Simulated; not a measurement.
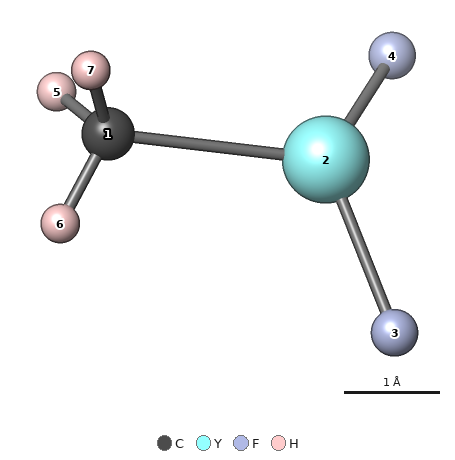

Fig. 1: The structure (ball-and-stick view, seen at a tilt; atoms are numbered from 1 in the order of the input). Sticks mark near contacts.

Run report: CH3F2Y, single-point calculation

System: CH3F2Y.
Method: BLYP/def2-SVP, RKS, core potentials def2-SVP.

The geometry comes from this level: PBE0-D4/def2-TZVP.

## Input file
```yaml
crystal:
  periodic: [false, false, false]
  atoms:
    - {symbol: C, position_ang: [-0.388500, 0.975000, -0.242800]}
    - {symbol: "Y", position_ang: [0.638200, -1.121100, 0.034700]}
    - {symbol: F, position_ang: [1.982200, -1.218300, 1.503800]}
    - {symbol: F, position_ang: [-0.517500, -2.688400, -0.391800]}
    - {symbol: H, position_ang: [-1.483500, 0.906700, -0.267600]}
    - {symbol: H, position_ang: [-0.131700, 1.686600, 0.551600]}
    - {symbol: H, position_ang: [-0.099200, 1.459500, -1.187800]}
basis:
  gaussian:
    orbitals: def2-SVP
hamiltonian:
  xc: {name: BLYP}
accuracy: high
output: {orbitals: {seedname: orbitals}}
```

Run as:
```bash
dft run input.yaml --threads 1 --pin off --max-ram 2610MiB --events-out events.jsonl --progress --plain --runs-dir runs
```

## What the program printed
```
Functional definition: BLYP
  name "BLYP"
  parameter beta = 0.0042
  parameter a = 0.04918
  parameter b = 0.132
  parameter c = 0.2533
  parameter d = 0.349
  exchange = b88_x(beta = beta)
  correlation = lyp_c(a = a, b = b, c = c, d = d)
1951 factors; integrals over basis functions are off by at most 1.4e-8 eV
mean field evaluation 1: about -7544.8431 eV, gradient 8.4e1 eV
mean field evaluation 2: about -7417.7800 eV, gradient 2.5e2 eV
mean field evaluation 4: about -7558.1397 eV, gradient 2.8e1 eV
mean field evaluation 8: about -7559.8574 eV, gradient 8.3e-1 eV
mean field evaluation 16: about -7559.8587 eV, gradient 2.5e-5 eV
mean field -7559.85865164 eV, -277.8196811915 hartree, gradient 8.3e-9 eV, S^2 0.000000; 0 other end points of the search recorded, 0 dependent functions left out
reference -7559.85870735 eV, -277.8196832387 hartree; 19, 19 occupied and 69, 69 virtual orbitals, 1951 factors
Total energy: -7559.85870735 eV, -277.8196832387 hartree
```

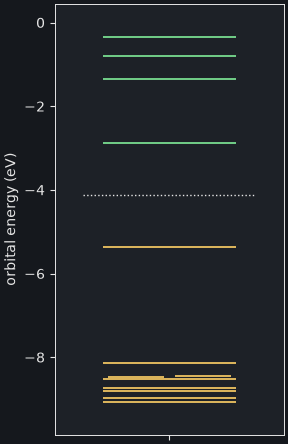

Fig. 2: Orbital energies near the frontier; the dotted line parts filled from empty levels, and levels within 0.02 eV of each other stand side by side. Highest filled −5.38 eV, lowest empty −2.87 eV, 2.51 eV apart.

## Results in brief

| quantity | value |
| --- | --- |
| outcome | converged |
| total energy | −277.819683 hartree |
| basis functions | 88 |
| SCF solution under orbital rotations | stable |
| HOMO | −5.38 eV |
| LUMO | −2.87 eV |
| hardware | 1 thread of Arm Neoverse V2, 24 GiB of memory available, shared host |
| wall time | 7.8 s |
| peak memory | 0.25 GiB |
